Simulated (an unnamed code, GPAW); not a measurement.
# Cutoff, mesh and smearing for a 8-layer slab of Au(100), part 2 of 3

Wanted: a convergence study on the slab a 8-layer slab of Au(100).

GPAW 26.7.0 and the unnamed code; unnamed-code plane waves; slab in vacuum with a dipole correction, relaxation (the session's first sound run).

So far: The structure; Relaxing the atoms.

**2. Relaxing the atoms (continued)**

The electrostatic potential energy of an electron (with the applied field's), less the Fermi level, planar mean oscillates, so the rows of the table below give means over windows of 2.1 Å about each position, cut where the curve ends. Its maxima inside the range that stand out by 2 % of the span (Å: eV): 9.0: -1.55, 11.1: -1.69, 13.0: -1.86, 15.1: -0.692, 17.4: -0.657, 19.5: -0.621, 21.6: -0.678. Its minima: 8.0: -13.9, 10.1: -14.3, 12.1: -14.4, 14.2: -14.3, 16.3: -14.3, 18.4: -14.2, 20.6: -14.2, 22.7: -13.8.

Electrostatic potential energy of an electron (with the applied field's), less the Fermi level, planar mean against z; means over each step:

```
z (Å)  electrostatic potential energy of an electron (with the applied field's), less the Fermi level, planar mean (eV)
 1.05                                                                                                              5.11
 3.15                                                                                                              5.10
 5.25                                                                                                              5.02
 7.35                                                                                                             -4.91
 9.45                                                                                                             -8.65
11.55                                                                                                             -8.77
13.65                                                                                                             -8.69
15.75                                                                                                             -7.99
17.85                                                                                                             -7.98
19.95                                                                                                             -7.98
22.05                                                                                                             -7.84
24.15                                                                                                              2.13
26.25                                                                                                              5.13
28.35                                                                                                              5.14
```

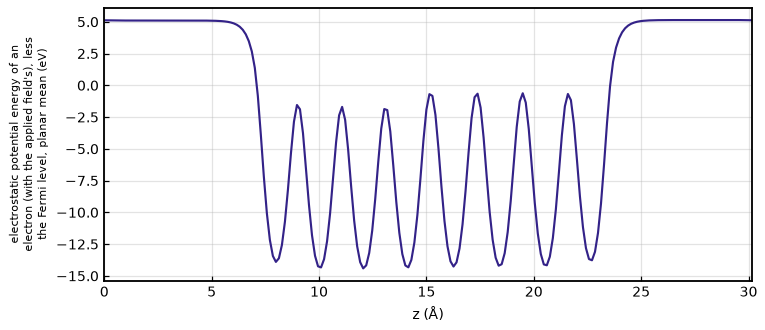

Electrostatic potential energy of an electron (with the applied field's), less the Fermi level, planar mean against z.

The valence density, planar mean oscillates, so the rows of the table below give means over windows of 2.1 Å about each position, cut where the curve ends. Its maxima inside the range that stand out by 2 % of the span (Å: e/Å³): 8.0: 2.05, 10.1: 2.04, 12.1: 2.05, 14.2: 2.05, 16.3: 2.05, 18.4: 2.04, 20.6: 2.03, 22.7: 2.03. Its minima: 9.0: 0.351, 11.1: 0.347, 13.0: 0.354, 15.1: 0.297, 17.4: 0.298, 19.5: 0.298, 21.6: 0.308.

Valence density, planar mean against z; means over each step:

```
z (Å)  valence density, planar mean (e/Å³)
 3.15                               1.1e-5
 5.25                              0.00360
 7.35                                0.879
 9.45                                 1.12
11.55                                 1.12
13.65                                 1.11
15.75                                 1.07
17.85                                 1.07
19.95                                 1.07
22.05                                 1.08
24.15                                0.186
26.25                               3.4e-4
28.35                                    0
```

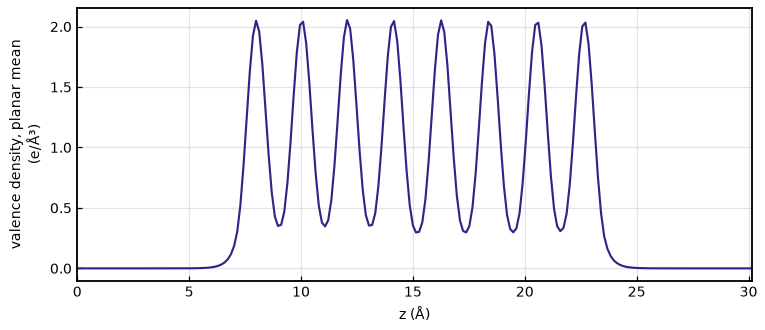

Valence density, planar mean against z.

The relaxation lowered the energy of the cell by 0.0810 eV.

**3. Plane waves, PBE**

With the geometry fixed, the planar mean of the potential gives the vacuum level on each side.

This step: GPAW, PAW setups; slab in vacuum (GPAW 26.7.0).

Input file run.py:

```python
import json
import numpy as np
from ase import Atoms
from gpaw import GPAW, PW

slab = Atoms(
    ['Au', 'Au', 'Au', 'Au', 'Au', 'Au', 'Au', 'Au'],
    positions=[
        [1.44250, 1.44250, 8.00000],
        [0.00000, 0.00000, 10.04000],
        [1.44250, 1.44250, 12.08000],
        [0.00000, 0.00000, 14.12000],
        [1.44250, 1.44250, 16.26950],
        [0.00000, 0.00000, 18.41251],
        [1.44250, 1.44250, 20.54955],
        [0.00000, 0.00000, 22.66279]],
    cell=[[2.885, 0.0, 0.0], [0.0, 2.885, 0.0], [0.0, 0.0, 30.28]],
    pbc=[True, True, False])

slab.calc = GPAW(mode=PW(400), xc='PBE', kpts={'size': (11, 11, 1), 'gamma': True},
                 occupations={'name': 'fermi-dirac', 'width': 0.1}, nbands='140%',
                 convergence={'density': 1e-05}, maxiter=200,
                 poissonsolver={'dipolelayer': 'xy'},
                 symmetry={'tolerance': 1e-3}, txt='slab.txt')
result = {}
energy = slab.get_potential_energy()
fermi = slab.calc.get_fermi_level()
v = slab.calc.get_electrostatic_potential().mean((0, 1)) - fermi
n = slab.calc.get_pseudo_density().mean((0, 1))
L = slab.cell[2, 2]
z = np.arange(len(v)) * L / len(v)
low, high = slab.positions[:, 2].min(), slab.positions[:, 2].max()
below, above = np.interp([low - 5.8, high + 5.8], z, v)
slopes = [np.interp(x, z, np.gradient(v, z)) for x in (low - 5.8, high + 5.8)]
eps = np.array([[slab.calc.get_eigenvalues(k, s) for k in range(len(slab.calc.get_ibz_k_points()))]
                for s in range(slab.calc.get_number_of_spins())]) - fermi
top, bottom = eps[eps < 0].max(), eps[eps > 0].min()
dipole = slab.get_dipole_moment()[2]
print(f'energy {energy:.4f} eV, Fermi level {fermi:.4f} eV, dipole {dipole:.5f} e A')
print(f'potential 5.8 A off the faces, from the Fermi level: lower {below:.4f} eV, upper {above:.4f} eV')
print(f'slope of the potential there: lower {slopes[0]:.5f}, upper {slopes[1]:.5f} eV/A')
print(f'nearest levels on the mesh: {top:.4f} and {bottom:.4f} eV')
print('magnetic moment', round(slab.get_magnetic_moment(), 3))
result.update(energy=energy, fermi=fermi, dipole=dipole, below=below, above=above, slopes=slopes, edges=[top, bottom],
              z=z.tolist(), v=v.tolist(), n=n.tolist(), positions=slab.positions.tolist(),
              forces=slab.get_forces(apply_constraint=False).tolist(), moments=slab.get_magnetic_moments().tolist())
json.dump(result, open('result.json', 'w'))
```

The run is started by

```
OMP_NUM_THREADS=1 OPENBLAS_NUM_THREADS=1 python run.py
```

Numbers of over 12 decimals in the logs are rounded to 6 here.

The program printed:

```text
energy -24.0756 eV, Fermi level 2.9721 eV, dipole -0.00239 e A
potential 5.8 A off the faces, from the Fermi level: lower 5.0953 eV, upper 5.1324 eV
slope of the potential there: lower -0.00003, upper -0.00001 eV/A
nearest levels on the mesh: -0.0620 and 0.0836 eV
magnetic moment 0.0
```

Numbers from this step:

| Property | Result |
| --- | --- |
| dipole along the normal | -0.002393 e·Å |
| levels nearest the Fermi level on the mesh | -0.06204, 0.08357 eV from the Fermi level |
| upper work function | 5.132 eV |
| lower work function | 5.095 eV |

The electrostatic potential energy of an electron (without an applied field's), less the Fermi level, planar mean oscillates, so the rows of the table below give means over windows of 2.11 Å about each position, cut where the curve ends. Its maxima inside the range that stand out by 2 % of the span (Å: eV): 9.0: -1.45, 11.0: -1.65, 13.1: -1.63, 15.2: -0.649, 17.3: -0.627, 19.5: -0.618, 21.6: -0.650. Its minima: 8.0: -19.5, 10.1: -19.9, 12.1: -19.9, 14.2: -19.8, 16.2: -19.7, 18.4: -19.7, 20.5: -19.8, 22.7: -19.2.

Electrostatic potential energy of an electron (without an applied field's), less the Fermi level, planar mean against z; means over each step:

```
z (Å)  electrostatic potential energy of an electron (without an applied field's), less the Fermi level, planar mean (eV)
 1.05                                                                                                                5.10
 3.17                                                                                                                5.10
 5.28                                                                                                                5.01
 7.39                                                                                                               -6.49
 9.50                                                                                                               -9.86
11.61                                                                                                               -9.97
13.72                                                                                                               -9.82
15.83                                                                                                               -9.26
17.94                                                                                                               -9.22
20.05                                                                                                               -9.24
22.16                                                                                                               -9.03
24.27                                                                                                                2.99
26.38                                                                                                                5.13
28.49                                                                                                                5.13
```

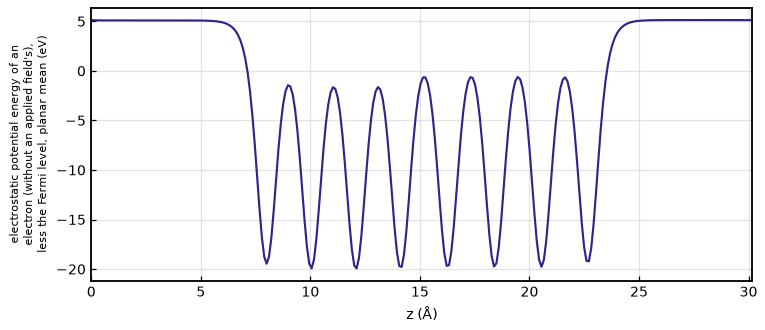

Electrostatic potential energy of an electron (without an applied field's), less the Fermi level, planar mean against z.

The pseudo valence density, planar mean oscillates, so the rows of the table below give means over windows of 2.16 Å about each position, cut where the curve ends. Its maxima inside the range that stand out by 2 % of the span (Å: e/Å³): 8.0: 1.11, 9.9: 1.09, 12.1: 1.12, 14.1: 1.10, 16.2: 1.11, 18.4: 1.11, 20.5: 1.12, 22.7: 1.10. Its minima: 9.1: 0.338, 11.0: 0.337, 13.2: 0.344, 15.1: 0.291, 17.3: 0.292, 19.5: 0.293, 21.6: 0.303.

Table of pseudo valence density, planar mean by z; means over each step:

```
z (Å)  pseudo valence density, planar mean (e/Å³)
 3.24                                      1.5e-5
 5.40                                     0.00597
 7.56                                       0.539
 9.72                                       0.635
11.88                                       0.633
14.04                                       0.624
16.20                                       0.614
18.36                                       0.615
20.52                                       0.616
22.68                                       0.593
24.84                                      0.0212
27.00                                      4.7e-5
```

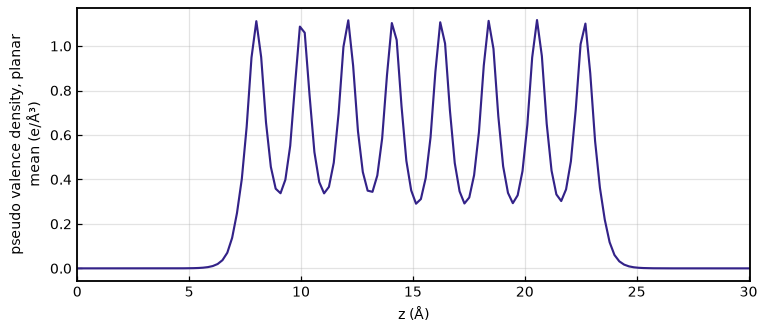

Pseudo valence density, planar mean against z.

Force by atom:

```
atom  x (eV/Å)  y (eV/Å)  z (eV/Å)   size
 Au1     0.000     0.000    -0.453  0.453
 Au2     0.000     0.000    -0.141  0.141
 Au3     0.000     0.000     0.005  0.005
 Au4     0.000     0.000     0.494  0.494
 Au5     0.000     0.000    -0.003  0.003
 Au6     0.000     0.000    -0.003  0.003
 Au7     0.000     0.000    -0.001  0.001
 Au8     0.000     0.000     0.102  0.102
```

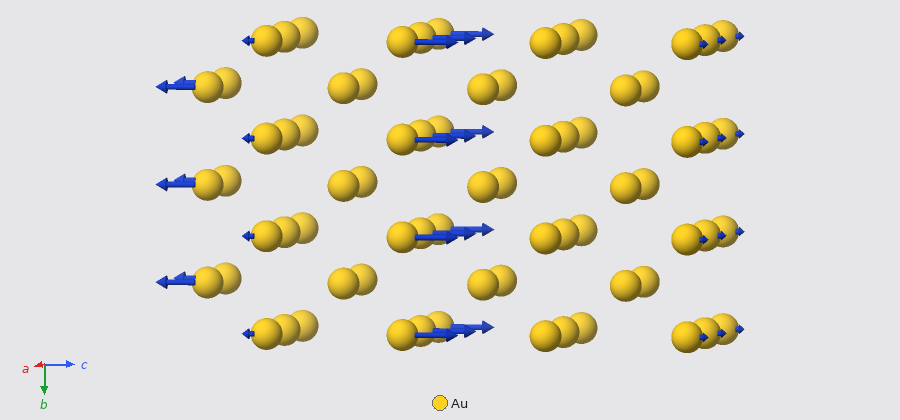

Force as arrows, the longest 0.494 eV/Å. 2×3×1 cells are drawn. Some periodic images of atoms are drawn too.

The potential is flat to 2.8e-5 eV/Å where it is read, so the vacuum is wide enough. The geometry is the other program's minimum; here the largest force on a free atom is 0.10 eV/Å.

**4. Cutoff 200**

The cutoff limits how sharply the smooth valence waves can vary, which tells mostly near the atoms.

Edit run.py of step 3 so:

```diff
@@ -19,3 +19,3 @@
 
-slab.calc = GPAW(mode=PW(400), xc='PBE', kpts={'size': (11, 11, 1), 'gamma': True},
+slab.calc = GPAW(mode=PW(200), xc='PBE', kpts={'size': (11, 11, 1), 'gamma': True},
                  occupations={'name': 'fermi-dirac', 'width': 0.1}, nbands='140%',
```

The program printed:

```text
energy -20.9983 eV, Fermi level 2.9753 eV, dipole -0.00182 e A
potential 5.8 A off the faces, from the Fermi level: lower 5.1335 eV, upper 5.1774 eV
slope of the potential there: lower 0.00085, upper 0.00023 eV/A
nearest levels on the mesh: -0.0804 and 0.0659 eV
magnetic moment 0.0
```

The run finished. A setting was moved off its sound value on purpose, so it serves as a test and not as the result.

The fault put into the input: a cutoff under that of the base run: the energy of the cell lies 3.1 eV from the base value (ecut = 200).

The two runs compared:

```
                quantity  this run  sound run  difference
upper work function (eV)    5.1774     5.1324      0.0450
lower work function (eV)    5.1335     5.0953      0.0381
```

The two runs differ clearly in the upper work function: 5.18 eV against 5.13 eV.

**5. Cutoff 300**

The cutoff limits how sharply the smooth valence waves can vary, which tells mostly near the atoms.

Edit run.py of step 4 so:

```diff
@@ -19,3 +19,3 @@
 
-slab.calc = GPAW(mode=PW(200), xc='PBE', kpts={'size': (11, 11, 1), 'gamma': True},
+slab.calc = GPAW(mode=PW(300), xc='PBE', kpts={'size': (11, 11, 1), 'gamma': True},
                  occupations={'name': 'fermi-dirac', 'width': 0.1}, nbands='140%',
```

The program printed:

```text
energy -23.7742 eV, Fermi level 2.9717 eV, dipole -0.00261 e A
potential 5.8 A off the faces, from the Fermi level: lower 5.1008 eV, upper 5.1356 eV
slope of the potential there: lower -0.00054, upper -0.00017 eV/A
nearest levels on the mesh: -0.0621 and 0.0823 eV
magnetic moment 0.0
```

The run finished. A setting was moved off its sound value on purpose, so it serves as a test and not as the result.

The fault put into the input: a cutoff under that of the base run: the energy of the cell lies 0.30 eV from the base value (ecut = 300).

Side by side:

```
                quantity  this run  sound run  difference
upper work function (eV)    5.1356     5.1324     0.00316
lower work function (eV)    5.1008     5.0953     0.00550
```

**6. Cutoff 700: ecut = 700**

The cutoff limits how sharply the smooth valence waves can vary, which tells mostly near the atoms.

Edit run.py of step 5 so:

```diff
@@ -19,3 +19,3 @@
 
-slab.calc = GPAW(mode=PW(300), xc='PBE', kpts={'size': (11, 11, 1), 'gamma': True},
+slab.calc = GPAW(mode=PW(700), xc='PBE', kpts={'size': (11, 11, 1), 'gamma': True},
                  occupations={'name': 'fermi-dirac', 'width': 0.1}, nbands='140%',
```

The program printed:

```text
energy -24.3955 eV, Fermi level 2.9720 eV, dipole -0.00240 e A
potential 5.8 A off the faces, from the Fermi level: lower 5.0936 eV, upper 5.1313 eV
slope of the potential there: lower 0.00002, upper -0.00001 eV/A
nearest levels on the mesh: -0.0610 and 0.0842 eV
magnetic moment 0.0
```

This step gave:

- dipole along the normal: -0.002404 e·Å
- levels nearest the Fermi level on the mesh: -0.06103, 0.08417 eV from the Fermi level
- upper work function: 5.131 eV
- lower work function: 5.094 eV

The electrostatic potential energy of an electron (without an applied field's), less the Fermi level, planar mean oscillates, so the rows of the table below give means over windows of 2.08 Å about each position, cut where the curve ends. Its maxima inside the range that stand out by 2 % of the span (Å: eV): 9.1: -1.45, 11.1: -1.79, 13.1: -1.66, 15.2: -0.595, 17.3: -0.627, 19.5: -0.618, 21.6: -0.650. Its minima: 8.0: -19.4, 10.0: -19.9, 12.1: -20.0, 14.2: -19.7, 16.3: -19.8, 18.3: -19.5, 20.6: -19.7, 22.6: -19.1.

The electrostatic potential energy of an electron (without an applied field's), less the Fermi level, planar mean by z; means over each step:

```
z (Å)  electrostatic potential energy of an electron (without an applied field's), less the Fermi level, planar mean (eV)
 1.04                                                                                                                5.10
 3.12                                                                                                                5.09
 5.20                                                                                                                5.02
 7.28                                                                                                               -5.62
 9.36                                                                                                               -9.95
11.44                                                                                                               -10.1
13.52                                                                                                               -9.99
15.60                                                                                                               -9.11
17.68                                                                                                               -9.02
19.76                                                                                                               -9.05
21.84                                                                                                               -9.02
23.92                                                                                                               0.257
26.00                                                                                                                5.12
28.08                                                                                                                5.13
30.16                                                                                                                5.13
```

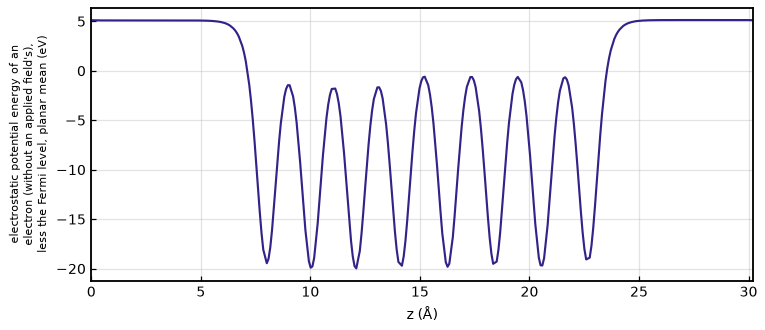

Electrostatic potential energy of an electron (without an applied field's), less the Fermi level, planar mean against z.

The pseudo valence density, planar mean oscillates, so the rows of the table below give means over windows of 2.08 Å about each position, cut where the curve ends. Its maxima inside the range that stand out by 2 % of the span (Å: e/Å³): 8.0: 1.11, 10.1: 1.11, 12.0: 1.10, 14.1: 1.12, 16.3: 1.10, 18.4: 1.12, 20.5: 1.11, 22.6: 1.09. Its minima: 9.0: 0.338, 11.1: 0.337, 13.1: 0.338, 15.2: 0.288, 17.3: 0.292, 19.5: 0.297, 21.6: 0.303.

Pseudo valence density, planar mean against z; means over each step:

```
z (Å)  pseudo valence density, planar mean (e/Å³)
 3.12                                      9.7e-6
 5.20                                     0.00307
 7.28                                       0.468
 9.36                                       0.650
11.44                                       0.649
13.52                                       0.647
15.60                                       0.612
17.68                                       0.612
19.76                                       0.612
21.84                                       0.619
23.92                                       0.210
26.00                                      6.8e-4
28.08                                      2.2e-6
```

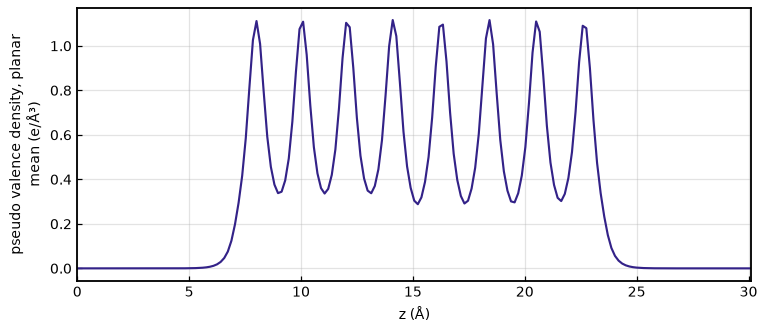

Pseudo valence density, planar mean against z.

Force by atom:

```
atom  x (eV/Å)  y (eV/Å)  z (eV/Å)   size
 Au1     0.000     0.000    -0.449  0.449
 Au2     0.000     0.000    -0.141  0.141
 Au3     0.000     0.000     0.005  0.005
 Au4     0.000     0.000     0.490  0.490
 Au5     0.000     0.000    -0.002  0.002
 Au6     0.000     0.000    -0.002  0.002
 Au7     0.000     0.000     0.000  0.000
 Au8     0.000     0.000     0.102  0.102
```

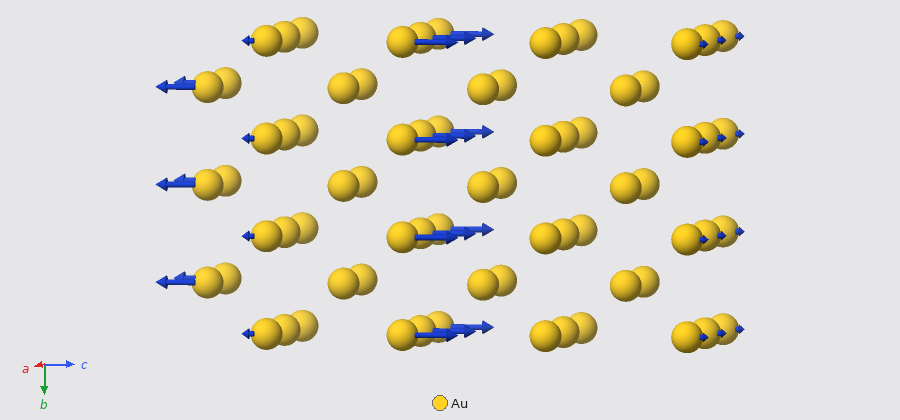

Force as arrows, the longest 0.490 eV/Å. 2×3×1 cells are drawn. Some periodic images of atoms are drawn too.

The upper face's work function is 5.131 eV, against 5.132 eV in the first plane-wave PBE run at this geometry.

**7. K mesh 4×4**

The mesh in the plane samples the bands: a metal's Fermi level needs it dense, and band edges must lie on it.

Edit run.py of step 6 so:

```diff
@@ -19,3 +19,3 @@
 
-slab.calc = GPAW(mode=PW(700), xc='PBE', kpts={'size': (11, 11, 1), 'gamma': True},
+slab.calc = GPAW(mode=PW(400), xc='PBE', kpts={'size': (4, 4, 1), 'gamma': True},
                  occupations={'name': 'fermi-dirac', 'width': 0.1}, nbands='140%',
```

The program printed:

```text
energy -23.4883 eV, Fermi level 3.0815 eV, dipole -0.00080 e A
potential 5.8 A off the faces, from the Fermi level: lower 5.0301 eV, upper 5.0326 eV
slope of the potential there: lower 0.00002, upper -0.00003 eV/A
nearest levels on the mesh: -0.1782 and 0.0021 eV
magnetic moment 0.0
```

The run finished with changed settings (kpts = [4, 4]); it serves as a test.

Side by side:

```
                quantity  this run  sound run  difference
upper work function (eV)    5.0326     5.1324     -0.0998
lower work function (eV)    5.0301     5.0953     -0.0653
```

One result that differs is the upper work function, 5.03 eV against 5.13 eV.

(Continued in part 3 of 3.)

[Logs are printed without paths, hosts, clocks, repeated set-up lines and the standing remarks that a program may print on its own settings, such as how far it seeks lower states.]

[Hosts, paths, dates, database ids (printed as entryN), source tags and the programs' standing remarks are cut or masked in the printed files.]
